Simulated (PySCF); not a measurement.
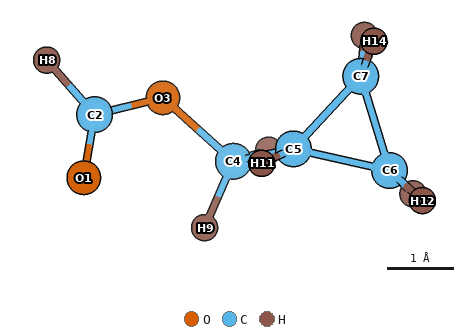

The input geometry (ball-and-stick view, seen at a tilt; atoms are numbered from 1 in the order of the input).

# C5H8O2: NMR shielding calculation

- system: C5H8O2
- method: GIAO PBE0/MINI NMR shielding, non-relativistic, gas phase (PySCF 2.14.0)

The geometry comes from this level: GFN2-xTB. It belongs to a series of runs on one base structure; here: PBE0/MINI; damp 0.3. Figures and captions count atoms from 1; the log counts them from 0 in places.

### The input
```
{"job": {"kind": "nmr", "xc": "PBE0", "basis": "MINI", "pop": true, "scf": {"damp": 0.3}}, "charge": 0, "multiplicity": 1}
O      2.767153     0.572412     0.510103
C      2.559009    -0.554288     0.168701
O      1.521682    -1.002183    -0.510306
C      0.512515    -0.043854    -0.866945
C     -0.425077     0.223379     0.284028
C     -1.858029     0.559623    -0.000298
C     -1.507291    -0.767026     0.596644
H      3.237142    -1.401117     0.373310
H      1.005789     0.883565    -1.179237
H     -0.017642    -0.490261    -1.710082
H      0.053249     0.724156     1.116247
H     -2.340158     1.296188     0.623066
H     -2.177183     0.588037    -1.030895
H     -1.750807    -0.948350     1.631793
H     -1.584767    -1.643602    -0.028042
```

The first line tells a small driver script what to run in PySCF; the rest is the geometry in Å.

Run as:
```bash
OMP_NUM_THREADS=1 python <driver script> task.json out
```

### Log
```
damping 0.30 in the first 6 cycles
final grid: 121432 points
cycle   1  E = -342.5055038050  dE =  1.649e+00  |g| = 6.399e-01  |ddm| = 5.831e+00
cycle   2  E = -342.5635688966  dE = -5.807e-02  |g| = 5.524e-01  |ddm| = 1.521e+00
cycle   3  E = -342.5685125000  dE = -4.944e-03  |g| = 4.975e-01  |ddm| = 1.334e+00
cycle   4  E = -342.5405722598  dE =  2.794e-02  |g| = 6.213e-01  |ddm| = 1.466e+00
cycle   5  E = -342.5182348622  dE =  2.234e-02  |g| = 6.467e-01  |ddm| = 1.662e+00
cycle   6  E = -342.0036381163  dE =  5.146e-01  |g| = 1.545e+00  |ddm| = 2.821e+00
cycle   7  E = -340.9116780159  dE =  1.092e+00  |g| = 2.296e+00  |ddm| = 4.720e+00
cycle   8  E = -342.5519645348  dE = -1.640e+00  |g| = 5.601e-01  |ddm| = 3.434e+00
cycle   9  E = -342.6384166827  dE = -8.645e-02  |g| = 1.615e-01  |ddm| = 8.962e-01
cycle  10  E = -342.6461287016  dE = -7.712e-03  |g| = 1.123e-02  |ddm| = 2.154e-01
cycle  11  E = -342.6461667360  dE = -3.803e-05  |g| = 4.059e-03  |ddm| = 2.524e-02
cycle  12  E = -342.6461718215  dE = -5.086e-06  |g| = 9.389e-04  |ddm| = 7.297e-03
cycle  13  E = -342.6461720564  dE = -2.349e-07  |g| = 3.516e-04  |ddm| = 1.465e-03
cycle  14  E = -342.6461720881  dE = -3.168e-08  |g| = 1.193e-04  |ddm| = 4.041e-04
cycle  15  E = -342.6461720922  dE = -4.097e-09  |g| = 9.237e-06  |ddm| = 1.679e-04
cycle  16  E = -342.6461720922  dE = -2.319e-11  |g| = 4.481e-06  |ddm| = 2.096e-05
converged SCF energy = -342.6461720922

GIAO shielding tensors (ppm)
atom      isotropic    diamagn.    paramagn.     s11        s22        s33       span
  0 O     -180.287     384.564    -564.851   -639.776   -329.624    428.540   1068.316
  1 C      111.063     244.854    -133.791     33.982    140.738    158.468    124.485
  2 O      186.505     374.008    -187.504    -28.298    232.599    355.214    383.512
  3 C      162.488     236.380     -73.893    135.115    163.344    189.004     53.889
  4 C      220.984     230.559      -9.575    188.229    212.585    262.137     73.907
  5 C      219.160     244.392     -25.232    187.519    213.418    256.544     69.025
  6 C      217.795     243.086     -25.291    183.514    212.737    257.134     73.620
  7 H       21.271      25.191      -3.920     17.973     18.886     26.953      8.980
  8 H       25.838      25.080       0.758     20.019     25.179     32.315     12.296
  9 H       27.844      26.116       1.728     21.317     28.043     34.171     12.853
 10 H       29.292      24.030       5.261     20.263     28.551     39.062     18.799
 11 H       29.609      28.570       1.039     23.209     24.479     41.139     17.930
 12 H       30.125      27.581       2.544     23.666     26.943     39.767     16.102
 13 H       29.635      27.955       1.680     23.421     24.342     41.144     17.723
 14 H       29.923      26.790       3.133     23.946     26.672     39.152     15.206
```

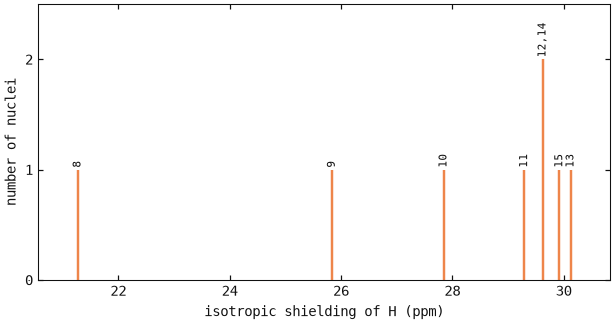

Isotropic shieldings of the hydrogen nuclei in this fixed geometry, labelled by atom number; shielding grows to the right, so chemical shift grows to the left. The least shielded is H8 (21.3 ppm), the most shielded H13 (30.1 ppm).

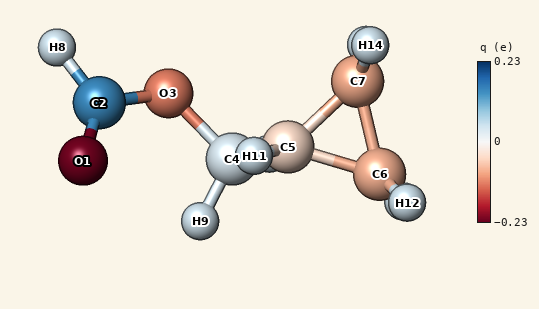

Hirshfeld charges, as the colour of each atom (ball-and-stick view, seen at a tilt; atoms are numbered from 1 in the order of the input). By element: O −0.22 to −0.12, C −0.08 to +0.15 and H +0.04 to +0.05 e.

### Results in brief

```csv
quantity,value
outcome,converged
total energy,−342.646172 hartree
HOMO,−8.97 eV
LUMO,−0.90 eV
dipole moment,1.64 D
"isotropic shielding, O",−180.3 to 186.5 ppm
"isotropic shielding, C",111.1 to 221.0 ppm
"isotropic shielding, H",21.3 to 30.1 ppm
hardware,"1 CPU thread, shared host"
wall time,5.3 s
peak memory,0.39 GiB
```

### Notes

Settings noted for this run: PBE0/MINI; damp 0.3.

Hardware: one thread of Intel Xeon Platinum 8488C. The machine was shared with other jobs.
